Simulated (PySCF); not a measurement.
# Solver options tried on GaP⁻ (quartet), part 2 of 2

PySCF 2.14.0; each run moves one setting of the base script, with the edits that it forces. Earlier steps stand in the parts before.

### 6 Smearing width 0.05 hartree

Variant 4 changes smearing width: none → 0.05 hartree; step after the SCF: tda → none.

File input.py:

```python
from pyscf import gto, scf

mol = gto.M(
    atom='Ga 0 0 0; P 0 0 2.133',
    basis='cc-pvdz',
    charge=-1,
    spin=3,
    verbose=4,
)
mf = scf.UHF(mol)
mf = mf.density_fit(auxbasis='def2-universal-jkfit')
mf = scf.addons.smearing_(mf, sigma=0.05, method='fermi')
mf.kernel()
mf.dip_moment()
print('orbital energies (hartree):', [e[max(0, n-3):n+3].round(4) for e, n in zip(mf.mo_energy, mol.nelec)])
```

Started as:

```bash
> python input.py
```

Standard output:

```text
[... 20 set-up lines left out, the same as in an earlier log ...]
******** <class 'pyscf.scf.smearing.SmearingDFUHF'> ********
method = SmearingDFUHF
[... 15 set-up lines left out, the same as in an earlier log ...]
init E= -2263.38841645671
    sigma = 0.05  Optimized mu = -0.107754240175  entropy = 3.67588756183
    Total E(T) = -2263.70837494731  Free energy = -2263.8921693254  E0 = -2263.80027213636
cycle= 1 E= -2263.70837494731  delta_E= -0.32  |g|= 0.431  |ddm|= 0.766
    sigma = 0.05  Optimized mu = 0.0969502290092  entropy = 3.88317535226
    Total E(T) = -2263.70161989239  Free energy = -2263.89577866  E0 = -2263.7986992762
cycle= 2 E= -2263.70161989239  delta_E= 0.00676  |g|= 0.502  |ddm|= 0.584
    sigma = 0.05  Optimized mu = 0.0553189098593  entropy = 3.27170414906
    Total E(T) = -2263.78687666677  Free energy = -2263.95046187422  E0 = -2263.8686692705
cycle= 3 E= -2263.78687666677  delta_E= -0.0853  |g|= 0.0436  |ddm|= 0.284
    sigma = 0.05  Optimized mu = 0.0443766397766  entropy = 3.19394039444
    Total E(T) = -2263.792298492  Free energy = -2263.95199551172  E0 = -2263.87214700186
cycle= 4 E= -2263.792298492  delta_E= -0.00542  |g|= 0.0138  |ddm|= 0.0811
    sigma = 0.05  Optimized mu = 0.0441572174559  entropy = 3.19076009012
    Total E(T) = -2263.79271620068  Free energy = -2263.95225420518  E0 = -2263.87248520293
cycle= 5 E= -2263.79271620068  delta_E= -0.000418  |g|= 0.00752  |ddm|= 0.0312
    sigma = 0.05  Optimized mu = 0.0434758872071  entropy = 3.19788686493
    Total E(T) = -2263.79243619286  Free energy = -2263.95233053611  E0 = -2263.87238336449
cycle= 6 E= -2263.79243619286  delta_E= 0.00028  |g|= 0.00363  |ddm|= 0.013
    sigma = 0.05  Optimized mu = 0.0432192378576  entropy = 3.20324506486
    Total E(T) = -2263.79220384888  Free energy = -2263.95236610212  E0 = -2263.8722849755
cycle= 7 E= -2263.79220384888  delta_E= 0.000232  |g|= 0.00201  |ddm|= 0.013
    sigma = 0.05  Optimized mu = 0.0429961899901  entropy = 3.20470210371
    Total E(T) = -2263.79213879108  Free energy = -2263.95237389627  E0 = -2263.87225634367
cycle= 8 E= -2263.79213879108  delta_E= 6.51e-05  |g|= 0.000371  |ddm|= 0.00882
    sigma = 0.05  Optimized mu = 0.0429809680307  entropy = 3.20489029388
    Total E(T) = -2263.79212952873  Free energy = -2263.95237404342  E0 = -2263.87225178608
cycle= 9 E= -2263.79212952873  delta_E= 9.26e-06  |g|= 4.74e-05  |ddm|= 0.00117
    sigma = 0.05  Optimized mu = 0.04298309167  entropy = 3.20500983299
    Total E(T) = -2263.79212355417  Free energy = -2263.95237404582  E0 = -2263.8722488
cycle= 10 E= -2263.79212355417  delta_E= 5.97e-06  |g|= 9.04e-06  |ddm|= 9.99e-05
    sigma = 0.05  Optimized mu = 0.0429834984129  entropy = 3.20504425063
    Total E(T) = -2263.79212183388  Free energy = -2263.95237404641  E0 = -2263.87224794014
cycle= 11 E= -2263.79212183388  delta_E= 1.72e-06  |g|= 1.6e-06  |ddm|= 6.14e-05
    sigma = 0.05  Optimized mu = 0.0429831038704  entropy = 3.20504313502
    Total E(T) = -2263.79212188968  Free energy = -2263.95237404643  E0 = -2263.87224796806
cycle= 12 E= -2263.79212188968  delta_E= -5.58e-08  |g|= 1.76e-06  |ddm|= 9.34e-06
    sigma = 0.05  Optimized mu = 0.0429828905064  entropy = 3.20504342716
    Total E(T) = -2263.79212187508  Free energy = -2263.95237404644  E0 = -2263.87224796076
cycle= 13 E= -2263.79212187508  delta_E= 1.46e-08  |g|= 1.22e-07  |ddm|= 4.6e-06
    sigma = 0.05  Optimized mu = 0.0429829181847  entropy = 3.20504376214
    Total E(T) = -2263.79212185834  Free energy = -2263.95237404644  E0 = -2263.87224795239
cycle= 14 E= -2263.79212185834  delta_E= 1.67e-08  |g|= 1.75e-08  |ddm|= 4.86e-07
    sigma = 0.05  Optimized mu = 0.0429829199919  entropy = 3.20504378998
    Total E(T) = -2263.79212185694  Free energy = -2263.95237404644  E0 = -2263.87224795169
cycle= 15 E= -2263.79212185694  delta_E= 1.4e-09  |g|= 9.53e-09  |ddm|= 2.61e-08
    sigma = 0.05  Optimized mu = 0.0429829190007  entropy = 3.20504379937
    Total E(T) = -2263.79212185647  Free energy = -2263.95237404644  E0 = -2263.87224795146
cycle= 16 E= -2263.79212185647  delta_E= 4.64e-10  |g|= 1.62e-08  |ddm|= 5.18e-08
    sigma = 0.05  Optimized mu = 0.0429829206212  entropy = 3.20504382113
    Total E(T) = -2263.79212185539  Free energy = -2263.95237404644  E0 = -2263.87224795091
Extra cycle  E= -2263.79212185539  delta_E= 1.09e-09  |g|= 9.92e-09  |ddm|= 2.66e-08
converged SCF energy = -2263.79212185539  <S^2> = -9.2370556e-14  2S+1 = 1

WARN: System has nonzero charge -1; the dipole moment is origin-dependent.
Location of origin: [0. 0. 0.]

Dipole moment(X, Y, Z, Debye): -0.00000, -0.00000, -5.16561
orbital energies (hartree): [array([-0.041 , -0.0217,  0.2512,  0.2512,  0.3303,  0.4865]), array([-0.5236, -0.2251, -0.041 , -0.041 , -0.0217,  0.2512])]
```

Run time: 1.6 s. Hardware: 1 thread, shared host.

Result: E(SCF) = -2263.792122 Eh, ⟨S²⟩ = 0.000.

Smearing with one chemical potential does not keep the typed spin. The energy is that at the smeared occupations, without the entropy term. Smearing with one chemical potential need not keep the typed spin, and ⟨S²⟩ has no meaning at fractional occupations. Both spins end with the same levels: the smearing has lost the typed open shell.

### 7 Second-order solver on

Variant 5 changes second-order solver: off → on.

File input.py:

```python
from pyscf import gto, scf, tdscf

mol = gto.M(
    atom='Ga 0 0 0; P 0 0 2.133',
    basis='cc-pvdz',
    charge=-1,
    spin=3,
    verbose=4,
)
mf = scf.UHF(mol)
mf = mf.density_fit(auxbasis='def2-universal-jkfit')
mf = mf.newton()
mf.kernel()
td = tdscf.TDA(mf)
td.nstates = 4
td.kernel()
td.analyze()
mf.dip_moment()
print('orbital energies (hartree):', [e[max(0, n-3):n+3].round(4) for e, n in zip(mf.mo_energy, mol.nelec)])
```

Started as:

```bash
> python input.py
```

Standard output:

```text
[... 20 set-up lines left out, the same as in an earlier log ...]
******** <class 'pyscf.soscf.newton_ah.SecondOrderDFUHF'> ********
method = SecondOrderDFUHF
[... 12 set-up lines left out, the same as in an earlier log ...]
******** <class 'pyscf.df.df_jk.DFUHF'> Newton solver flags ********
SCF tol = 1e-09
conv_tol_grad = None
max. SCF cycles = 50
[... 1 set-up line left out, the same as in an earlier log ...]
max_cycle_inner = 12
max_stepsize = 0.05
ah_start_tol = 1e+09
ah_level_shift = 0
ah_conv_tol = 1e-12
ah_lindep = 1e-14
ah_start_cycle = 1
ah_max_cycle = 40
ah_grad_trust_region = 2.5
kf_interval = 4
kf_trust_region = 5
canonicalization = True
Set conv_tol_grad to 3.16228e-05
[... 3 set-up lines left out, the same as in an earlier log ...]
[... the frontier-level lines of each cycle are left out ...]
[... 1 set-up line left out, the same as in an earlier log ...]
[... 1 set-up line left out, the same as in an earlier log ...]
[... 1 set-up line left out, the same as in an earlier log ...]
Initial guess E= -2263.86614982216  |g|= 0.123217
macro= 0  E= -2263.88863309725  delta_E= -0.0224833  |g|= 0.014361  3 KF 12 JK
macro= 1  E= -2263.88914286888  delta_E= -0.000509772  |g|= 0.000172381  3 KF 16 JK
macro= 2  E= -2263.88914286977  delta_E= -8.94033e-10  |g|= 1.42024e-05  1 KF 3 JK
Canonicalize SCF orbitals
macro X = 3  E=-2263.88914286977  |g|= 1.42024e-05  total 8 KF 35 JK
converged SCF energy = -2263.88914286977  <S^2> = 3.770396  2S+1 = 4.010185

******** <class 'pyscf.tdscf.uhf.TDA'> for <class 'pyscf.df.df_jk.DFUHF'> ********
nstates = 4
deg_eia_thresh = 1.000e-03
wfnsym = None
conv_tol = 1e-05
eigh lindep = 1e-12
eigh level_shift = 0
eigh max_cycle = 100

Excitation energies (eV)
[0.39334701 0.80275295 1.30503385 2.7098925 ]

** Excitation energies and oscillator strengths **
Excited State   1:      0.39335 eV   3152.03 nm  f=0.0000
      25a ->   26a      0.72724
      22b ->   24b     -0.63312
      22b ->   26b      0.23559
Excited State   2:      0.80275 eV   1544.49 nm  f=0.0000
      25a ->   26a      0.67309
      22b ->   24b      0.67409
      22b ->   26b     -0.27930
Excited State   3:      1.30503 eV    950.05 nm  f=0.0036
      22b ->   23b      0.96067
      22b ->   27b     -0.22303
Excited State   4:      2.70989 eV    457.52 nm  f=0.0022
      24a ->   26a      0.76580
      21b ->   23b     -0.31810
      22b ->   25b     -0.52280

** Transition electric dipole moments (AU) **
state          X           Y           Z        Dip. S.      Osc.
  1        -0.0000      0.0000      0.0000      0.0000      0.0000
  2        -0.0000      0.0000     -0.0000      0.0000      0.0000
  3        -0.0825      0.3270      0.0000      0.1137      0.0036
  4        -0.0000      0.0000      0.1805      0.0326      0.0022

** Transition velocity dipole moments (imaginary part, AU) **
state          X           Y           Z        Dip. S.      Osc.
  1         0.0000      0.0000     -0.0000      0.0000      0.0000
  2        -0.0000      0.0000     -0.0000      0.0000      0.0000
  3        -0.0081      0.0319     -0.0000      0.0011      0.0151
  4         0.0000      0.0000      0.0313      0.0010      0.0066

** Transition magnetic dipole moments (imaginary part, AU) **
state          X           Y           Z
  1        -0.0000      0.0000     -1.4194
  2         0.0000      0.0000      0.0570
  3         0.0067      0.0017     -0.0000
  4        -0.0000      0.0000     -0.0000

WARN: System has nonzero charge -1; the dipole moment is origin-dependent.
Location of origin: [0. 0. 0.]

Dipole moment(X, Y, Z, Debye): -0.00000, -0.00000, -5.04019
orbital energies (hartree): [array([-0.1301, -0.0998,  0.0026,  0.2351,  0.3099,  0.4652]), array([-0.4626, -0.1638, -0.0769,  0.2042,  0.2229,  0.2692])]
```

It took 14 s on 1 thread, shared host.

This run: E(SCF) = -2263.889143 Eh (no change), 3 macro-iterations, ⟨S²⟩ = 3.770, excitations 0.39, 0.80, 1.31, 2.71 eV.

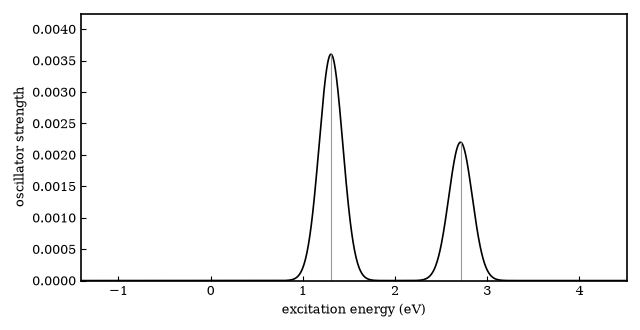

Spectrum from the printed roots. Lines are broadened to a width of 0.30 eV (Gaussian).

### 8 All runs together

The summary covers parts 1 to 2.

```
                        run  E(SCF) (hartree)  from base (eV)   cycles  gap, α spin (eV)              after the SCF
                       base      -2263.889143               0       17              6.33  lowest root found 0.39 eV
              DIIS space 12      -2263.889143          0.0000       16              6.33  lowest root found 0.39 eV
               DIIS space 2      -2263.889143          0.0000       36              6.33  lowest root found 0.39 eV
           initial guess 1e      -2263.889143          0.0000       18              6.33  lowest root found 0.39 eV
smearing width 0.05 hartree      -2263.792122  not comparable       16               n/a                        n/a
     second-order solver on      -2263.889143          0.0000  3 macro              6.33  lowest root found 0.39 eV
```

Wall time on 1 thread, shared host, start-up included: base 12 s; DIIS space 12 11 s; DIIS space 2 12 s; initial guess 1e 7.5 s; smearing width 0.05 hartree 1.6 s; second-order solver on 14 s.

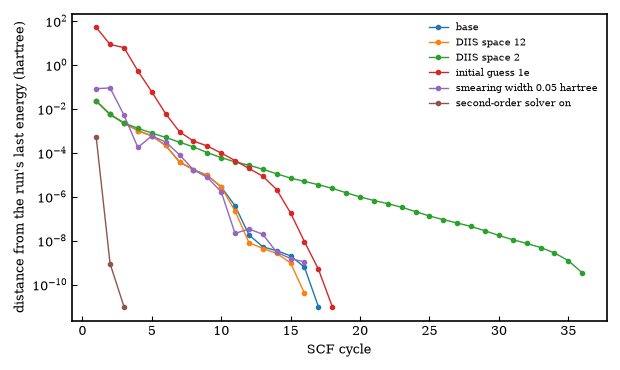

Convergence of the SCF energy, run by run.

What this shows: The highest filled level of this anion is positive: the basis lacks diffuse functions or the electron is not bound, so these numbers hang on the basis. The SCF energy stays the same, to the digits that matter, with DIIS space 12 or DIIS space 2 or initial guess 1e or second-order solver on. The base needs 17 cycles and the run with DIIS space 2 needs 36.
